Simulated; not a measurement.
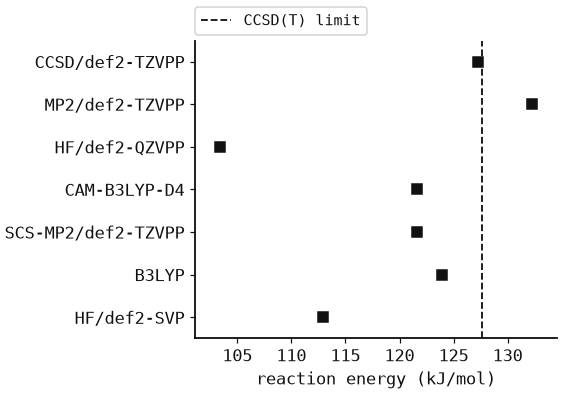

Electronic reaction energy of CH₃BClI (BC(Cl)I) + HCl (Cl) → CHCl₂I (ClC(Cl)I) + BH₃ (B) (SMILES in brackets) at several levels (functionals in def2-TZVPP unless a basis is named), isolated molecules at PBE0-D4 triple-zeta geometries, minima by their frequencies, no zero-point or thermal terms. The line is frozen-core CCSD(T) at the basis limit (MP2 extrapolated from triple and quadruple zeta, plus CCSD(T) less MP2 in a smaller set). No dispersion term is added to B3LYP. The distance of CCSD/def2-TZVPP, MP2/def2-TZVPP, SCS-MP2/def2-TZVPP and HF/def2-SVP to the limit includes basis error. Core potentials past Kr.

Which level comes closest to the line (CCSD(T) limit), and which misses most?

Closest CCSD/def2-TZVPP (127.2 kJ/mol), against 127.6 kJ/mol; farthest HF/def2-QZVPP (103.4 kJ/mol).

Give the values.

| level | kJ/mol | less CCSD(T) limit |
| --- | --- | --- |
| CCSD/def2-TZVPP | 127.2 | −0.4 |
| MP2/def2-TZVPP | 132.2 | 4.6 |
| HF/def2-QZVPP | 103.4 | −24.2 |
| CAM-B3LYP-D4 | 121.6 | −6.0 |
| SCS-MP2/def2-TZVPP | 121.7 | −6.0 |
| B3LYP | 124.0 | −3.6 |
| HF/def2-SVP | 112.9 | −14.7 |
| CCSD(T) limit | 127.6 | 0.0 |

Caveats: outer-core shells are correlated without core-valence functions, which makes the correlated values less sure; spin-orbit coupling is left out, and with I it can shift these values.
